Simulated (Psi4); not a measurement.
# Energy and gradient calculation, with input and output: CHI$_{3}$

The run: energy and gradient calculation of CHI$_{3}$ (iodoform). Method and program: SVWN5/def2-SVP, RKS, core potentials def2 (Psi4 1.11).

The geometry comes from this level: PBE0-D4/def2-TZVP.

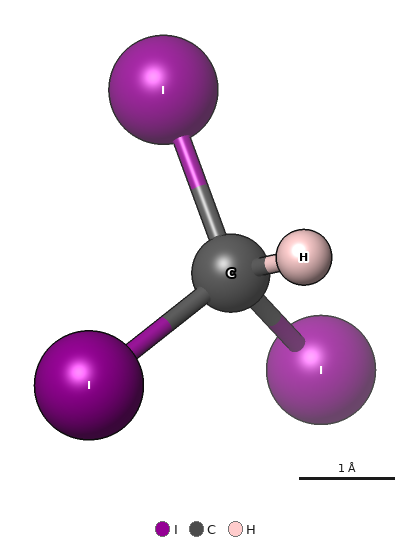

Fig. 1: The input geometry (ball-and-stick view, seen at a tilt). Bond lengths as drawn: C–H 1.08 Å and C–I 2.13 Å.

Input file (run.py)
```python
import psi4

psi4.set_memory(2200000000)
psi4.set_num_threads(1)
psi4.set_output_file('run.log', False)

molecule = psi4.geometry("""
0 1
I     -0.690200     1.377780     1.420020
C      0.062300     0.080160    -0.090840
I      1.554280    -1.251560     0.639420
I     -1.484120    -0.923940    -1.155340
H      0.557720     0.717560    -0.813260
units angstrom
symmetry c1
""")

psi4.set_options({
    'basis': 'def2-SVP',
    'puream': True,
    'e_convergence': 1e-09,
    'd_convergence': 1e-08,
    'scf_type': 'pk',
    'dft_radial_points': 99,
    'dft_spherical_points': 590,
})

e_tot = psi4.gradient("scf", dft_functional={"name": "SVWN5", "x_functionals": {"LDA_X": {}}, "c_functionals": {"LDA_C_VWN": {}}}, molecule=molecule)
print('gradient / Eh bohr^-1')
print(e_tot.np.round(6))
for k, v in sorted(psi4.core.scalar_variables().items()):
    print(f'{k:45s} {v:18.10f}')
```

Hardware: 1 thread of Intel Xeon (Granite Rapids), 32 GiB of memory available, shared host.

Run as:
```bash
python run.py
```

Log
```
[ 0.00579035  0.00745933 -0.00844499]
 [-0.0029707   0.00219946 -0.00105675]
 [ 0.00266411  0.00159911  0.0022714 ]
 [-0.00667499 -0.00858544  0.00972981]]

    h
    h
    h

    -----------------------------------------------------------------------

    Memory:     2.0 GiB
    Threads:    1
                ecpint, einsums, f̶o̶r̶t̶e̶, gauxc, gcp, g̶d̶m̶a̶, geometric, g̶p̶u̶_̶d̶f̶c̶c̶,
                i̶n̶t̶e̶g̶r̶a̶t̶o̶r̶x̶x̶, i̶p̶i̶, libefp, m̶d̶i̶, m̶p̶2̶d̶, m̶r̶c̶c̶, ooo,
                o̶p̶e̶n̶f̶e̶r̶m̶i̶o̶n̶p̶s̶i̶4̶, pcmsolver, p̶s̶i̶4̶f̶o̶c̶k̶c̶i̶, p̶s̶i̶x̶a̶s̶,
                p̶y̶e̶i̶n̶s̶u̶m̶s̶, r̶e̶s̶p̶, s̶i̶m̶i̶n̶t̶, s̶n̶s̶m̶p̶2̶,
                v̶2̶r̶d̶m̶_̶c̶a̶s̶s̶c̶f̶

gradient() will perform analytic gradient computation.

   => Loading Basis Set <=

    Name: DEF2-SVP
    Role: ORBITAL
    Keyword: BASIS

    !!!  WARNING: ECP capability is in beta. Please check occupations closely.  !!!

         ---------------------------------------------------------
                                   SCF
                              RKS Reference
                        1 Threads,   2098 MiB Core
         ---------------------------------------------------------

  ==> Geometry <==

    Molecular point group: c1
    Full point group: C1

    Geometry (in Angstrom), charge = 0, multiplicity = 1:

       Center              X                  Y                   Z               Mass
    ------------   -----------------  -----------------  -----------------  -----------------
         I           -0.493674751741     1.630621681106     1.133460328875   126.904471900000
         C            0.258825248259     0.333001681106    -0.377399671125    12.000000000000
         I            1.750805248259    -0.998718318894     0.352860328875   126.904471900000
         I           -1.287594751741    -0.671098318894    -1.441899671125   126.904471900000
         H            0.754245248259     0.970401681106    -1.099819671125     1.007825032230

  Running in c1 symmetry.

  Rotational constants: A =      0.02097  B =      0.02097  C =      0.01058 [cm^-1]
  Rotational constants: A =    628.77419  B =    628.75449  C =    317.05381 [MHz]
  Nuclear repulsion =  409.762913653154385

  Charge       = 0
  Multiplicity = 1
  Electrons    = 82
  Nalpha       = 41
  Nbeta        = 41

  ==> Algorithm <==

  SCF Algorithm Type is PK.
  DIIS enabled.
  MOM disabled.
  Fractional occupation disabled.
  Guess Type is SAD.
  Energy threshold   = 1.00e-09
  Density threshold  = 1.00e-08
  Integral threshold = 1.00e-12

  ==> Primary Basis <==

  Basis Set: DEF2-SVP
    Blend: DEF2-SVP
    Number of shells: 39
    Number of basis functions: 97
    Number of Cartesian functions: 104
    Spherical Harmonics?: true
    Max angular momentum: 2

  Core potential: DEF2-SVP
    Number of shells: 12
    Number of ECP primitives: 87
    Number of ECP core electrons: 84
    Max angular momentum: 3

  ==> DFT Potential <==

   => LibXC <=

    Version 7.1.2

   => Composite Functional: SVWN5 <=

    Slater exchange
    Vosko, Wilk & Nusair (VWN5)

    Deriv               =              1
    GGA                 =          FALSE
    Meta                =          FALSE

    Exchange Hybrid     =          FALSE
    MP2 Hybrid          =          FALSE

   => Exchange Functionals <=

    1.0000         XC_LDA_X

   => Correlation Functionals <=

    1.0000     XC_LDA_C_VWN

   => LibXC Density Thresholds  <==

    XC_LDA_C_VWN:  1.00E-15
    XC_LDA_X:  1.00E-15

   => Molecular Quadrature <=

    Radial Scheme          =       TREUTLER
    Pruning Scheme         =           NONE
    Nuclear Scheme         =       TREUTLER

    Blocking Scheme        =         OCTREE
    BS radius alpha        =              1
    Pruning alpha          =              1
    Radial Points          =             99
    Spherical Points       =            590
    Total Points           =         260577
    Total Blocks           =           1958
    Max Points             =            256
    Max Functions          =             93
    Weights Tolerance      =       1.00E-15

  ==> Integral Setup <==

  Using in-core PK algorithm.
   Calculation information:
      Number of atoms:                   5
      Number of AO shells:              39
      Number of primitives:             86
      Number of atomic orbitals:       104
      Number of basis functions:        97

      Integral cutoff                 1.00e-12
      Number of threads:                 1

  Performing in-core PK
  Using 22595762 doubles for integral storage.
  We computed 269135 shell quartets total.
  Whereas there are 304590 unique shell quartets.

  ==> DiskJK: Disk-Based J/K Matrices <==

    J tasked:                  Yes
    K tasked:                   No
    wK tasked:                  No
    Memory [MiB]:             1431
    Schwarz Cutoff:          1E-12

  Cached 100.0% of DFT collocation blocks in 0.139 [GiB].

  Minimum eigenvalue in the overlap matrix is 1.1899750823E-02.
  Reciprocal condition number of the overlap matrix is 2.6433511627E-03.
    Using symmetric orthogonalization.

  ==> Pre-Iterations <==

  SCF Guess: Superposition of Atomic Densities via on-the-fly atomic UHF (no occupation information).

   -------------------------
    Irrep   Nso     Nmo
   -------------------------
     A         97      97
   -------------------------
    Total      97      97
   -------------------------

  ==> Iterations <==

                        Total Energy        Delta E     RMS |[F,P]|

   @RKS iter SAD:  -922.35825924102232   -9.22358e+02   0.00000e+00
   @RKS iter   1:  -929.81552009302766   -7.45726e+00   7.82657e-03 DIIS/ADIIS
   @RKS iter   2:  -929.52504165643336    2.90478e-01   1.09420e-02 DIIS/ADIIS
   @RKS iter   3:  -930.00150582668152   -4.76464e-01   5.84340e-03 DIIS/ADIIS
   @RKS iter   4:  -930.17429115980553   -1.72785e-01   3.14788e-04 DIIS/ADIIS
   @RKS iter   5:  -930.17455288120925   -2.61721e-04   2.29858e-04 DIIS/ADIIS
   @RKS iter   6:  -930.17487253933314   -3.19658e-04   2.27374e-05 DIIS
   @RKS iter   7:  -930.17487549312420   -2.95379e-06   1.04421e-05 DIIS
   @RKS iter   8:  -930.17487623938166   -7.46257e-07   1.81098e-06 DIIS
   @RKS iter   9:  -930.17487626228819   -2.29065e-08   4.30960e-07 DIIS
   @RKS iter  10:  -930.17487626369143   -1.40324e-09   4.42871e-08 DIIS
   @RKS iter  11:  -930.17487626370371   -1.22782e-11   8.53661e-09 DIIS
  Energy and wave function converged.

  ==> Post-Iterations <==

   Electrons on quadrature grid:
      Ntotal   =   81.9999997091 ; deviation = -2.909e-07

    Orbital Energies [Eh]
    ---------------------

    Doubly Occupied:

       1A     -9.918075     2A     -6.603352     3A     -6.603352
       4A     -6.603351     5A     -4.679681     6A     -4.679680
       7A     -4.679679     8A     -4.662224     9A     -4.662223
      10A     -4.662223    11A     -4.662103    12A     -4.662103
      13A     -4.662102    14A     -1.827287    15A     -1.827075
      16A     -1.827075    17A     -1.821907    18A     -1.821907
      19A     -1.821785    20A     -1.821767    21A     -1.821694
      22A     -1.821694    23A     -1.807459    24A     -1.807453
      25A     -1.807452    26A     -1.807439    27A     -1.807438
      28A     -1.807431    29A     -0.750032    30A     -0.661345
      31A     -0.661343    32A     -0.559973    33A     -0.416203
      34A     -0.378865    35A     -0.378864    36A     -0.264255
      37A     -0.264253    38A     -0.248089    39A     -0.242348
      40A     -0.242347    41A     -0.225891

    Virtual:

      42A     -0.129435    43A     -0.073469    44A     -0.073468
      45A      0.038794    46A      0.174370    47A      0.221729
      48A      0.221730    49A      0.254263    50A      0.269293
      51A      0.269294    52A      0.314788    53A      0.314790
      54A      0.317851    55A      0.324975    56A      0.331201
      57A      0.331201    58A      0.335283    59A      0.340021
      60A      0.340022    61A      0.354491    62A      0.354491
      63A      0.385472    64A      0.388470    65A      0.415869
      66A      0.415872    67A      0.465797    68A      0.465800
      69A      0.540728    70A      0.554276    71A      0.591106
      72A      0.681249    73A      0.681253    74A      0.721512
      75A      0.721514    76A      0.796368    77A      0.919035
      78A      1.358186    79A      1.358194    80A      1.799855
      81A      1.837386    82A      1.837389    83A      2.024390
      84A      2.024391    85A      2.726614    86A     18.297183
      87A     18.342878    88A     18.342884    89A     18.355018
      90A     18.355019    91A     18.426962    92A     18.622751
      93A     18.622767    94A     18.687139    95A     55.424411
      96A     55.581851    97A     55.581855

    Final Occupation by Irrep:
              A
    DOCC [    41 ]
    NA   [    41 ]
    NB   [    41 ]

  @RKS Final Energy:  -930.17487626370371

   => Energetics <=

    Nuclear Repulsion Energy =            409.7629136531543850
    One-Electron Energy =               -2422.8429737512656175
    Two-Electron Energy =                1153.7300669179799115
    DFT Exchange-Correlation Energy =     -70.8248830835722742
    Empirical Dispersion Energy =           0.0000000000000000
    VV10 Nonlocal Energy =                  0.0000000000000000
    Total Energy =                       -930.1748762637037089

Computation Completed

Properties will be evaluated at   0.000000,   0.000000,   0.000000 [a0]

Properties computed using the SCF density matrix

 Multipole Moments:

 ------------------------------------------------------------------------------------
     Multipole            Electronic (a.u.)      Nuclear  (a.u.)        Total (a.u.)
 ------------------------------------------------------------------------------------

 L = 1.  Multiply by 2.5417464519 to convert [e a0] to [Debye]
 Dipole X            :         -2.8095486            2.9207425            0.1111939
 Dipole Y            :         -3.6147500            3.7577919            0.1430419
 Dipole Z            :          4.0967563           -4.2588626           -0.1621063
 Magnitude           :                                                    0.2431121

 ------------------------------------------------------------------------------------

	total time  =          6 seconds =       0.10 minutes

         ------------------------------------------------------------
                                   SCF GRAD
         ------------------------------------------------------------

  ==> Geometry <==

    Molecular point group: c1
    Full point group: C1

    Geometry (in Angstrom), charge = 0, multiplicity = 1:

       Center              X                  Y                   Z               Mass
    ------------   -----------------  -----------------  -----------------  -----------------
         I           -0.493674751741     1.630621681106     1.133460328875   126.904471900000
         C            0.258825248259     0.333001681106    -0.377399671125    12.000000000000
         I            1.750805248259    -0.998718318894     0.352860328875   126.904471900000
         I           -1.287594751741    -0.671098318894    -1.441899671125   126.904471900000
         H            0.754245248259     0.970401681106    -1.099819671125     1.007825032230

  Nuclear repulsion =  409.762913653154385

  ==> Basis Set <==

  Basis Set: DEF2-SVP
    Blend: DEF2-SVP
    Number of shells: 39
    Number of basis functions: 97
    Number of Cartesian functions: 104
    Spherical Harmonics?: true
    Max angular momentum: 2

  Core potential: DEF2-SVP
    Number of shells: 12
    Number of ECP primitives: 87
    Number of ECP core electrons: 84
    Max angular momentum: 3

  ==> DirectJKGrad: Integral-Direct SCF Gradients <==

    Gradient:                    1
    J tasked:                  Yes
    K tasked:                   No
    wK tasked:                  No
    Integrals threads:           1
    Schwarz Cutoff:          1E-12

  ==> DFT Potential <==

   => LibXC <=

    Version 7.1.2

   => Composite Functional: SVWN5 <=

    Slater exchange
    Vosko, Wilk & Nusair (VWN5)

    Deriv               =              1
    GGA                 =          FALSE
    Meta                =          FALSE

    Exchange Hybrid     =          FALSE
    MP2 Hybrid          =          FALSE

   => Exchange Functionals <=

    1.0000         XC_LDA_X

   => Correlation Functionals <=

    1.0000     XC_LDA_C_VWN

   => LibXC Density Thresholds  <==

    XC_LDA_C_VWN:  1.00E-15
    XC_LDA_X:  1.00E-15

   => Molecular Quadrature <=

    Radial Scheme          =       TREUTLER
    Pruning Scheme         =           NONE
    Nuclear Scheme         =       TREUTLER

    Blocking Scheme        =         OCTREE
    BS radius alpha        =              1
    Pruning alpha          =              1
    Radial Points          =             99
    Spherical Points       =            590
    Total Points           =         260577
    Total Blocks           =           1958
    Max Points             =            256
    Max Functions          =             93
    Weights Tolerance      =       1.00E-15

  -Total Gradient:
     Atom            X                  Y                   Z
    ------   -----------------  -----------------  -----------------
       1        0.001190447839    -0.002668144707    -0.002502454097
       2        0.005790353548     0.007459329647    -0.008444990774
       3       -0.002970696302     0.002199460438    -0.001056747605
       4        0.002664111113     0.001599105783     0.002271401311
       5       -0.006674986547    -0.008585443814     0.009729809038

	total time  =         10 seconds =       0.17 minutes
```

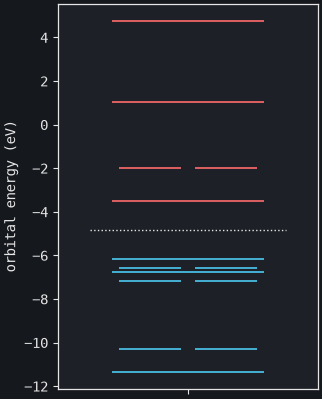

Fig. 2: Orbital energies near the frontier; the dotted line parts filled from empty levels, and levels within 0.02 eV of each other stand side by side. Highest filled −6.15 eV, lowest empty −3.52 eV, 2.63 eV apart.

Key numbers

- outcome: converged
- total energy: −930.174876 hartree
- basis functions: 97
- largest force: 0.750 eV/Å
- HOMO: −6.15 eV
- LUMO: −3.52 eV
- dipole moment: 0.62 D
- wall time: 17 s
- peak memory: 0.53 GiB
